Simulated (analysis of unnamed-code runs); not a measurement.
# Configuration coordinates: H_F in LiF

H on an F site (H_F) in LiF (Fm3̄m), neutral, in a supercell of 64 atoms. The excited state was held by fixing the occupations (ΔSCF, PBE). Points are runs on the straight line between the two relaxed structures, lines harmonic fits. The two panels have one scale, with a break between them.

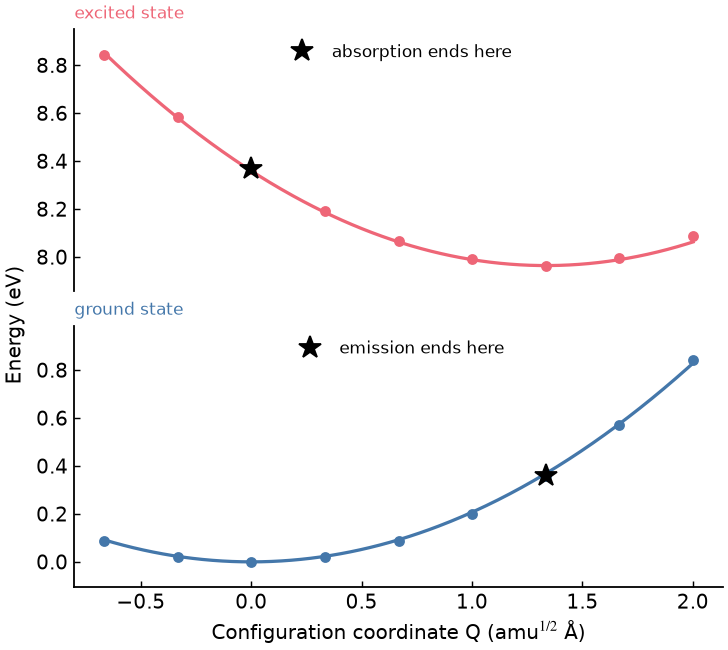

The two minima lie 1.33 amu¹ᐟ² Å apart, and the upper one is 7.96 eV higher. Absorption, straight up from the ground state's minimum, takes 8.37 eV and emission gives back 7.61 eV, so the Stokes shift is 0.76 eV. The zero-phonon line between the minima is at 7.96 eV. The curvatures amount to vibrations of 42 meV below and 43 meV above; with the relaxation energies of 0.36 and 0.40 eV this gives Huang–Rhys factors of 8.6 and 9.3. The diagram follows a single effective mode.

Values given without a source come from calculations.

Wall times in the study that this comes from, which may hold more runs than are used here, all on 4 threads of Arm Neoverse V2, shared host:

| run | level | formula | atoms | charge | k-mesh | cutoff | runs | wall time |
| --- | --- | --- | --- | --- | --- | --- | --- | --- |
| relaxation of atoms | PBE | Li32HF31 | 64 | 0 | 1×1×1 | 420 eV | 1 | 10 s |
| relaxation of atoms | PBE, spin-polarised | Li32HF31 | 64 | -1 | 1×1×1 | 420 eV | 1 | 17 s |
| write-host-input (post-processing) | PBE | LiF | 2 | 0 | – | – | 2 | 0.19 to 0.21 s each |
| SCF | PBE | LiF | 8 | 0 | 2×2×2 | 420 eV | 1 | 0.28 s |
| SCF, from a saved state | PBE | Li32HF31 | 64 | 0 | 1×1×1 | 420 eV | 2 | 2.2 to 3.7 s each |
| SCF and fields at the nuclei, from a saved state | PBE, spin-polarised | Li32HF31 | 64 | -1 | 1×1×1 | 420 eV | 1 | 11 s |
| SCF and bands | PBE | LiF | 8 | 0 | 2×2×2 | 420 eV | 1 | 1.4 s |
| place-levels (post-processing) | PBE | Li32HF31 | 64 | 0 | – | – | 1 | 0.19 s |
| phonons of some atoms, from a saved state | PBE | Li32HF31 | 64 | 0 | 1×1×1 | 420 eV | 1 | 1.9 min |
| SCF, from a saved state | PBE, spin-polarised | Li32HF31 | 64 | 0 | 1×1×1 | 420 eV | 22 | 1.2 to 28 s each |
| relaxation of atoms, from a saved state | PBE, spin-polarised | Li32HF31 | 64 | 0 | 1×1×1 | 420 eV | 1 | 28 s |

Each time is that of one step. Some steps read the files of earlier runs, which need not all be listed here.
